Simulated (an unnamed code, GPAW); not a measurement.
# Screening of a field by 2H-TiBr2 bilayer, 3R (AB), part 2 of 3

How does 2H-TiBr2 bilayer, 3R (AB) screen a perpendicular field?

GPAW 26.7.0 and the unnamed code; unnamed-code plane waves; layer without images along its normal, relaxation of atoms and in-plane cell, with D3(BJ) dispersion (the session's first sound run).

So far. Step 2 (Relaxation): The relaxation lowered the energy of the cell by 0.616 eV.

### 3. The slab's potential

With the geometry fixed, the planar mean of the potential gives the vacuum level on each side.

This step: GPAW, PAW setups; slab in vacuum (GPAW 26.7.0).

The cell differs from the one that the last finished run ended in (c 44.407 → 27.989 Å).

Input file run.py:

```python
import json
import numpy as np
from ase import Atoms
from gpaw import GPAW, PW

slab = Atoms(
    ['Br', 'Ti', 'Br', 'Br', 'Ti', 'Br'],
    positions=[
        [0.00000, 1.97425, 9.00000],
        [0.00000, -0.00000, 10.69380],
        [0.00000, 1.97425, 12.38218],
        [1.70975, 0.98713, 15.60623],
        [0.00000, 1.97425, 17.29471],
        [1.70975, 0.98713, 18.98860]],
    cell=[[3.4195, -0.0, 0.0], [-1.70975, 2.96138, -0.0], [0.0, -0.0, 27.9886]],
    pbc=[True, True, False])

slab.calc = GPAW(mode=PW(400), xc='PBE', kpts={'size': (9, 9, 1), 'gamma': True},
                 occupations={'name': 'fermi-dirac', 'width': 0.05}, nbands='140%',
                 convergence={'density': 1e-05}, maxiter=200,
                 poissonsolver={'dipolelayer': 'xy'},
                 symmetry={'tolerance': 1e-3}, txt='slab.txt')
result = {}
energy = slab.get_potential_energy()
fermi = slab.calc.get_fermi_level()
v = slab.calc.get_electrostatic_potential().mean((0, 1)) - fermi
n = slab.calc.get_pseudo_density().mean((0, 1))
L = slab.cell[2, 2]
z = np.arange(len(v)) * L / len(v)
low, high = slab.positions[:, 2].min(), slab.positions[:, 2].max()
below, above = np.interp([low - 6.8, high + 6.8], z, v)
slopes = [np.interp(x, z, np.gradient(v, z)) for x in (low - 6.8, high + 6.8)]
eps = np.array([[slab.calc.get_eigenvalues(k, s) for k in range(len(slab.calc.get_ibz_k_points()))]
                for s in range(slab.calc.get_number_of_spins())]) - fermi
top, bottom = eps[eps < 0].max(), eps[eps > 0].min()
dipole = slab.get_dipole_moment()[2]
print(f'energy {energy:.4f} eV, Fermi level {fermi:.4f} eV, dipole {dipole:.5f} e A')
print(f'potential 6.8 A off the faces, from the Fermi level: lower {below:.4f} eV, upper {above:.4f} eV')
print(f'slope of the potential there: lower {slopes[0]:.5f}, upper {slopes[1]:.5f} eV/A')
print(f'nearest levels on the mesh: {top:.4f} and {bottom:.4f} eV')
print('magnetic moment', round(slab.get_magnetic_moment(), 3))
result.update(energy=energy, fermi=fermi, dipole=dipole, below=below, above=above, slopes=slopes, edges=[top, bottom],
              z=z.tolist(), v=v.tolist(), n=n.tolist(), positions=slab.positions.tolist(),
              forces=slab.get_forces(apply_constraint=False).tolist(), moments=slab.get_magnetic_moments().tolist())
json.dump(result, open('result.json', 'w'))
```

Run with:

```sh
$ OMP_NUM_THREADS=1 OPENBLAS_NUM_THREADS=1 python run.py
```

The program printed:

```text
energy -26.3529 eV, Fermi level 1.4460 eV, dipole 0.00157 e A
potential 6.8 A off the faces, from the Fermi level: lower 3.5127 eV, upper 3.4826 eV
slope of the potential there: lower 0.00002, upper -0.00002 eV/A
nearest levels on the mesh: -0.3225 and 0.3856 eV
magnetic moment 0.0
```

Numbers from this step:

| Property | Result |
| --- | --- |
| dipole along the normal | 0.001574 e·Å |
| levels nearest the Fermi level on the mesh | -0.3225, 0.3856 eV from the Fermi level |
| upper work function | 3.483 eV |
| lower work function | 3.513 eV |
| upper ionisation energy | 3.805 eV |

The electrostatic potential energy of an electron (without an applied field's), less the Fermi level, planar mean oscillates, so the rows of the table below give means over windows of 2 Å about each position, cut where the curve ends. Its maxima inside the range that stand out by 2 % of the span (Å: eV): 9.8: -4.60, 11.5: -4.70, 14.0: 2.83, 16.5: -4.72, 18.1: -4.63. Its minima: 9.0: -17.6, 10.7: -14.9, 12.3: -17.5, 15.7: -17.6, 17.3: -14.9, 19.0: -17.6.

The electrostatic potential energy of an electron (without an applied field's), less the Fermi level, planar mean by z; means over each step:

```csv
z (Å),"electrostatic potential energy of an electron (without an applied field's), less the Fermi level, planar mean (eV)"
0,3.51
2,3.51
4,3.51
6,3.50
8,-2.31
10,-10.5
12,-9.98
14,1.03
16,-10.0
18,-10.6
20,-2.22
22,3.47
24,3.48
26,3.48
```

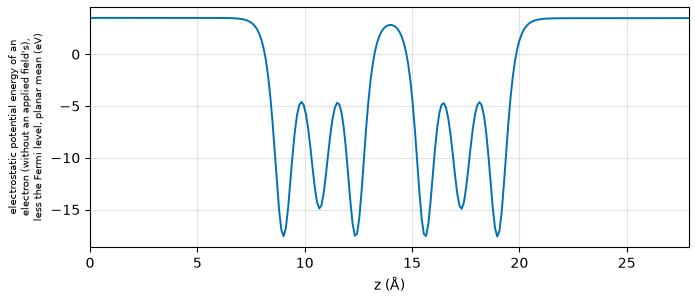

Electrostatic potential energy of an electron (without an applied field's), less the Fermi level, planar mean against z.

The pseudo valence density, planar mean oscillates, so the rows of the table below give means over windows of 2 Å about each position, cut where the curve ends. Its maxima inside the range that stand out by 2 % of the span (Å: e/Å³): 9.3: 0.438, 10.8: 1.20, 12.0: 0.440, 16.0: 0.440, 17.2: 1.20, 18.7: 0.438. Its minima: 10.0: 0.340, 11.6: 0.349, 14.1: 0.0377, 16.4: 0.349, 18.0: 0.340.

Pseudo valence density, planar mean against z; means over each step:

```csv
z (Å),"pseudo valence density, planar mean (e/Å³)"
4,2.5e-6
6,8.6e-4
8,0.176
10,0.627
12,0.418
14,0.126
16,0.420
18,0.626
20,0.173
22,8.3e-4
24,2.4e-6
```

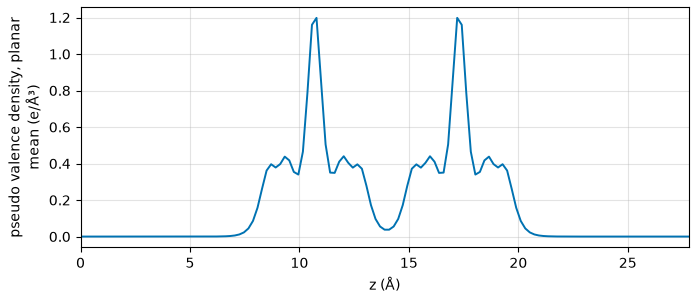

Pseudo valence density, planar mean, plotted against z.

Force by atom:

| atom | x (eV/Å) | y (eV/Å) | z (eV/Å) | size |
| --- | --- | --- | --- | --- |
| Br1 | 0.000 | 0.000 | -0.156 | 0.156 |
| Ti2 | 0.000 | 0.000 | -0.051 | 0.051 |
| Br3 | 0.000 | 0.000 | 0.043 | 0.043 |
| Br4 | 0.000 | 0.000 | -0.043 | 0.043 |
| Ti5 | 0.000 | 0.000 | 0.051 | 0.051 |
| Br6 | 0.000 | 0.000 | 0.156 | 0.156 |

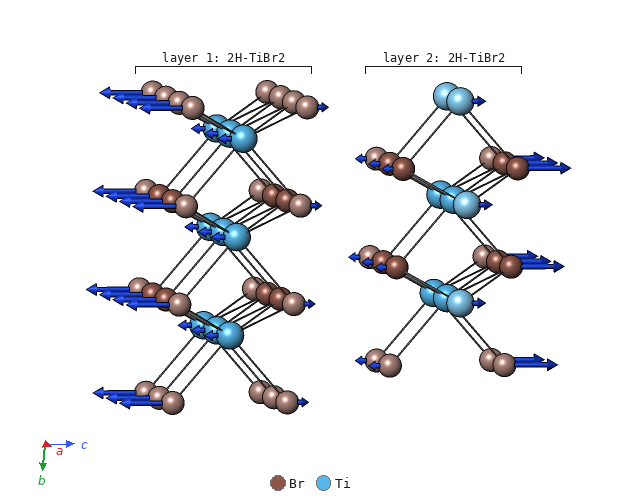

Force as arrows, the longest 0.156 eV/Å. 2×2×1 cells are drawn. Some periodic images of atoms are drawn too.

The layer is gapped, so the Fermi level lies somewhere inside the gap, set by smearing and numerics, and these work functions are no property of the material; the band edges below the vacuum level are. The potential is flat to 1.9e-5 eV/Å where it is read, so the vacuum is wide enough. The geometry is the other program's minimum (found with a dispersion term); here the largest force on a free atom is 0.16 eV/Å.

### 4. In a field

A uniform field along the normal polarises the slab; the atoms stay fixed, so this is the electronic response alone.

run.py, as its differences from that of step 3:

```diff
@@ -4,2 +4,3 @@
 from gpaw import GPAW, PW
+from gpaw.external import ConstantElectricField
 
@@ -21,2 +22,3 @@
                  poissonsolver={'dipolelayer': 'xy'},
+                 external=ConstantElectricField(-0.2, [0, 0, 1]),
                  symmetry={'tolerance': 1e-3}, txt='slab.txt')
```

The program printed:

```text
energy -26.3641 eV, Fermi level 1.4580 eV, dipole -0.11681 e A
potential 6.8 A off the faces, from the Fermi level: lower 2.4431 eV, upper 4.5312 eV
slope of the potential there: lower -0.00013, upper -0.00016 eV/A
nearest levels on the mesh: -0.2132 and 0.2955 eV
magnetic moment 0.0
```

Numbers from this step:

* dipole along the normal: -0.1168 e·Å
* levels nearest the Fermi level on the mesh: -0.2132, 0.2955 eV from the Fermi level
* potential below the slab, the applied field's own ramp left out: 2.443 eV from the Fermi level
* potential above the slab, the applied field's own ramp left out: 4.531 eV from the Fermi level

The electrostatic potential energy of an electron (without an applied field's), less the Fermi level, planar mean oscillates, so the rows of the table below give means over windows of 2.5 Å about each position, cut where the curve ends. Its maxima inside the range that stand out by 2 % of the span (Å: eV): 9.8: -5.30, 11.5: -5.10, 14.0: 2.82, 16.5: -4.35, 18.1: -3.96, 26.2: 4.53. Its minima: 9.0: -18.4, 10.7: -15.5, 12.3: -17.8, 15.7: -17.3, 17.3: -14.4, 19.0: -16.8.

Table of electrostatic potential energy of an electron (without an applied field's), less the Fermi level, planar mean by z; means over each step:

| z (Å) | electrostatic potential energy of an electron (without an applied field's), less the Fermi level, planar mean (eV) |
| --- | --- |
| 0.0 | 2.60 |
| 2.5 | 2.44 |
| 5.0 | 2.44 |
| 7.5 | -0.237 |
| 10.0 | -11.6 |
| 12.5 | -7.15 |
| 15.0 | -5.23 |
| 17.5 | -8.29 |
| 20.0 | -2.13 |
| 22.5 | 4.52 |
| 25.0 | 4.53 |
| 27.5 | 4.47 |

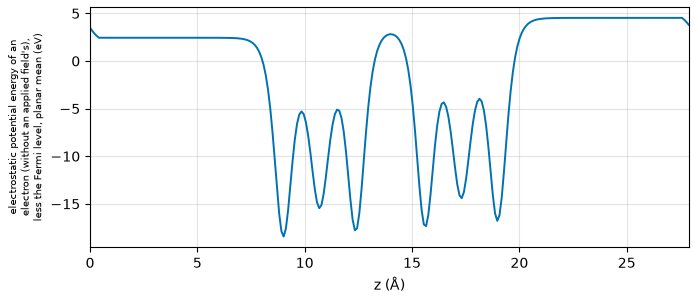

Electrostatic potential energy of an electron (without an applied field's), less the Fermi level, planar mean, plotted against z.

Force by atom:

| atom | x (eV/Å) | y (eV/Å) | z (eV/Å) | size |
| --- | --- | --- | --- | --- |
| Br1 | 0.000 | 0.000 | -0.140 | 0.140 |
| Ti2 | 0.000 | 0.000 | -0.082 | 0.082 |
| Br3 | 0.000 | 0.000 | 0.057 | 0.057 |
| Br4 | 0.000 | 0.000 | -0.030 | 0.030 |
| Ti5 | 0.000 | 0.000 | 0.021 | 0.021 |
| Br6 | 0.000 | 0.000 | 0.174 | 0.174 |

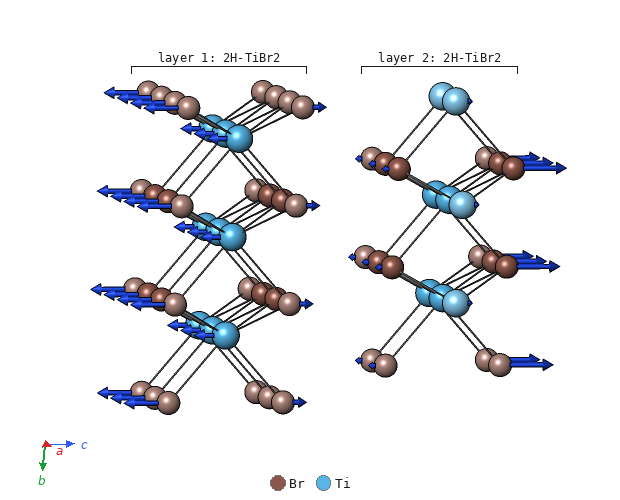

Force as arrows, the longest 0.174 eV/Å. 2×2×1 cells are drawn. Some periodic images of atoms are drawn too.

The dipole is now -0.117 e Å, against 0.0016 in the run without a field.

### 5. Field on

run.py, as its differences from that of step 4:

```diff
@@ -22,3 +22,3 @@
                  poissonsolver={'dipolelayer': 'xy'},
-                 external=ConstantElectricField(-0.2, [0, 0, 1]),
+                 external=ConstantElectricField(-0.1, [0, 0, 1]),
                  symmetry={'tolerance': 1e-3}, txt='slab.txt')
```

The program printed:

```text
energy -26.3556 eV, Fermi level 1.4537 eV, dipole -0.05734 e A
potential 6.8 A off the faces, from the Fermi level: lower 2.9779 eV, upper 4.0029 eV
slope of the potential there: lower -0.00006, upper -0.00009 eV/A
nearest levels on the mesh: -0.2672 and 0.3481 eV
magnetic moment 0.0
```

Numbers from this step:

```yaml
dipole_along_the_normal: -0.05734 e·Å
levels_nearest_the_fermi_level_on_the_mesh: -0.2672, 0.3481 eV from the Fermi level
potential_below_the_slab_the_applied_field_s_own_ramp_left_out: 2.978 eV from the Fermi level
potential_above_the_slab_the_applied_field_s_own_ramp_left_out: 4.003 eV from the Fermi level
```

The electrostatic potential energy of an electron (without an applied field's), less the Fermi level, planar mean oscillates, so the rows of the table below give means over windows of 2.5 Å about each position, cut where the curve ends. Its maxima inside the range that stand out by 2 % of the span (Å: eV): 9.8: -4.95, 11.5: -4.90, 14.0: 2.82, 16.5: -4.54, 18.1: -4.30. Its minima: 9.0: -18.0, 10.7: -15.2, 12.3: -17.7, 15.7: -17.5, 17.3: -14.7, 19.0: -17.2.

Table of electrostatic potential energy of an electron (without an applied field's), less the Fermi level, planar mean by z; means over each step:

| z (Å) | electrostatic potential energy of an electron (without an applied field's), less the Fermi level, planar mean (eV) |
| --- | --- |
| 0.0 | 3.05 |
| 2.5 | 2.98 |
| 5.0 | 2.98 |
| 7.5 | 0.275 |
| 10.0 | -11.3 |
| 12.5 | -7.04 |
| 15.0 | -5.29 |
| 17.5 | -8.58 |
| 20.0 | -2.61 |
| 22.5 | 4.00 |
| 25.0 | 4.00 |
| 27.5 | 3.97 |

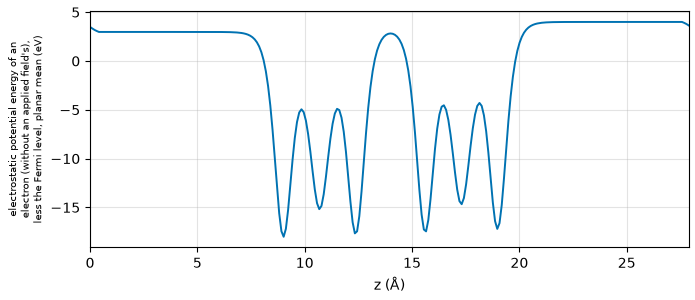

Electrostatic potential energy of an electron (without an applied field's), less the Fermi level, planar mean, plotted against z.

Force by atom:

```csv
atom,x (eV/Å),y (eV/Å),z (eV/Å),size
Br1,0.000,0.000,-0.147,0.147
Ti2,0.000,0.000,-0.067,0.067
Br3,0.000,0.000,0.050,0.050
Br4,0.000,0.000,-0.036,0.036
Ti5,0.000,0.000,0.036,0.036
Br6,0.000,0.000,0.165,0.165
```

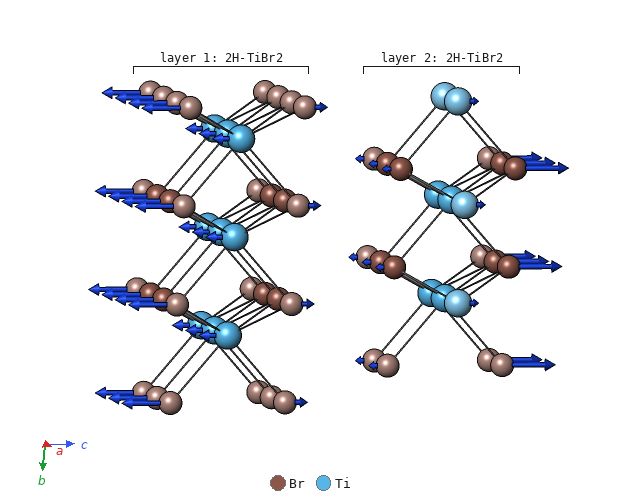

Force as arrows, the longest 0.165 eV/Å. 2×2×1 cells are drawn. Some periodic images of atoms are drawn too.

The dipole is now -0.0573 e Å, against 0.0016 in the run without a field.

### 6. In a field

run.py, as its differences from that of step 5:

```diff
@@ -22,3 +22,3 @@
                  poissonsolver={'dipolelayer': 'xy'},
-                 external=ConstantElectricField(-0.1, [0, 0, 1]),
+                 external=ConstantElectricField(-0.05, [0, 0, 1]),
                  symmetry={'tolerance': 1e-3}, txt='slab.txt')
```

The program printed:

```text
energy -26.3535 eV, Fermi level 1.4496 eV, dipole -0.02780 e A
potential 6.8 A off the faces, from the Fermi level: lower 3.2457 eV, upper 3.7426 eV
slope of the potential there: lower -0.00002, upper -0.00005 eV/A
nearest levels on the mesh: -0.2943 and 0.3709 eV
magnetic moment 0.0
```

The electrostatic potential energy of an electron (without an applied field's), less the Fermi level, planar mean oscillates, so the rows of the table below give means over windows of 2 Å about each position, cut where the curve ends. Its maxima inside the range that stand out by 2 % of the span (Å: eV): 9.8: -4.77, 11.5: -4.80, 14.0: 2.83, 16.5: -4.63, 18.1: -4.46. Its minima: 9.0: -17.8, 10.7: -15.0, 12.3: -17.6, 15.7: -17.5, 17.3: -14.8, 19.0: -17.4.

The electrostatic potential energy of an electron (without an applied field's), less the Fermi level, planar mean by z; means over each step:

| z (Å) | electrostatic potential energy of an electron (without an applied field's), less the Fermi level, planar mean (eV) |
| --- | --- |
| 0 | 3.29 |
| 2 | 3.25 |
| 4 | 3.25 |
| 6 | 3.23 |
| 8 | -2.56 |
| 10 | -10.7 |
| 12 | -10.1 |
| 14 | 1.03 |
| 16 | -9.97 |
| 18 | -10.4 |
| 20 | -1.98 |
| 22 | 3.73 |
| 24 | 3.74 |
| 26 | 3.74 |

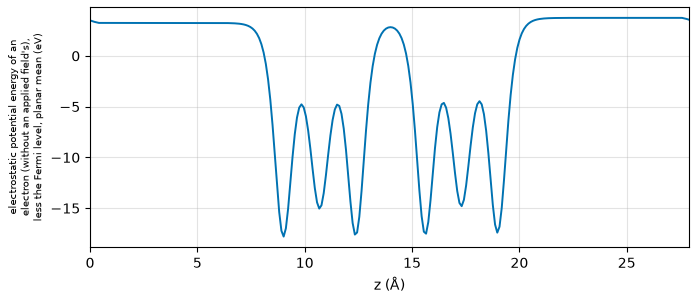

Electrostatic potential energy of an electron (without an applied field's), less the Fermi level, planar mean, plotted against z.

### 7. Field on

run.py, as its differences from that of step 6:

```diff
@@ -22,3 +22,3 @@
                  poissonsolver={'dipolelayer': 'xy'},
-                 external=ConstantElectricField(-0.05, [0, 0, 1]),
+                 external=ConstantElectricField(0.05, [0, 0, 1]),
                  symmetry={'tolerance': 1e-3}, txt='slab.txt')
```

The program printed:

```text
energy -26.3536 eV, Fermi level 1.4460 eV, dipole 0.03116 e A
potential 6.8 A off the faces, from the Fermi level: lower 3.7761 eV, upper 3.2191 eV
slope of the potential there: lower 0.00005, upper 0.00003 eV/A
nearest levels on the mesh: -0.3231 and 0.3860 eV
magnetic moment 0.0
```

The electrostatic potential energy of an electron (without an applied field's), less the Fermi level, planar mean oscillates, so the rows of the table below give means over windows of 2.5 Å about each position, cut where the curve ends. Its maxima inside the range that stand out by 2 % of the span (Å: eV): 9.8: -4.43, 11.5: -4.60, 14.0: 2.83, 16.5: -4.82, 18.1: -4.80. Its minima: 9.0: -17.4, 10.7: -14.8, 12.3: -17.5, 15.7: -17.6, 17.3: -15.1, 19.0: -17.8.

Electrostatic potential energy of an electron (without an applied field's), less the Fermi level, planar mean against z; means over each step:

```
z (Å)  electrostatic potential energy of an electron (without an applied field's), less the Fermi level, planar mean (eV)
  0.0                                                                                                                3.73
  2.5                                                                                                                3.78
  5.0                                                                                                                3.77
  7.5                                                                                                                1.04
 10.0                                                                                                               -10.8
 12.5                                                                                                               -6.87
 15.0                                                                                                               -5.38
 17.5                                                                                                               -9.00
 20.0                                                                                                               -3.33
 22.5                                                                                                                3.21
 25.0                                                                                                                3.22
 27.5                                                                                                                3.24
```

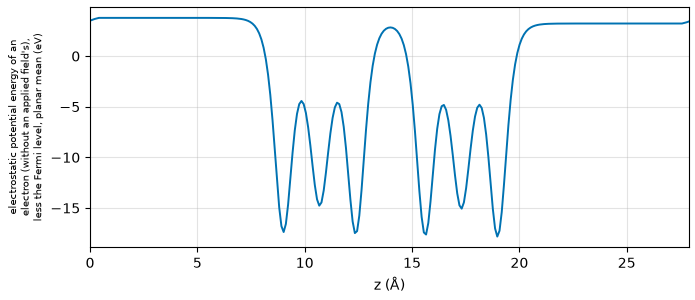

Electrostatic potential energy of an electron (without an applied field's), less the Fermi level, planar mean, plotted against z.

### 8. Field on

run.py, as its differences from that of step 7:

```diff
@@ -22,3 +22,3 @@
                  poissonsolver={'dipolelayer': 'xy'},
-                 external=ConstantElectricField(0.05, [0, 0, 1]),
+                 external=ConstantElectricField(0.1, [0, 0, 1]),
                  symmetry={'tolerance': 1e-3}, txt='slab.txt')
```

The program printed:

```text
energy -26.3559 eV, Fermi level 1.4494 eV, dipole 0.06063 e A
potential 6.8 A off the faces, from the Fermi level: lower 4.0365 eV, upper 2.9526 eV
slope of the potential there: lower 0.00009, upper 0.00006 eV/A
nearest levels on the mesh: -0.2948 and 0.3718 eV
magnetic moment 0.0
```

The dipole is now 0.0606 e Å, against 0.0016 in the run without a field.

### 9. Field on

run.py, as its differences from that of step 8:

```diff
@@ -22,3 +22,3 @@
                  poissonsolver={'dipolelayer': 'xy'},
-                 external=ConstantElectricField(0.1, [0, 0, 1]),
+                 external=ConstantElectricField(0.2, [0, 0, 1]),
                  symmetry={'tolerance': 1e-3}, txt='slab.txt')
```

The program printed:

```text
energy -26.3649 eV, Fermi level 1.4559 eV, dipole 0.11990 e A
potential 6.8 A off the faces, from the Fermi level: lower 4.5608 eV, upper 2.4174 eV
slope of the potential there: lower 0.00016, upper 0.00014 eV/A
nearest levels on the mesh: -0.2411 and 0.3236 eV
magnetic moment 0.0
```

[end of part 2 of 3]

[Logs are printed without paths, hosts, clocks, repeated set-up lines and the standing remarks that a program may print on its own settings, such as how far it seeks lower states.]

[Hosts, paths, dates, database ids (printed as entryN), source tags and the programs' standing remarks are cut or masked in the printed files.]
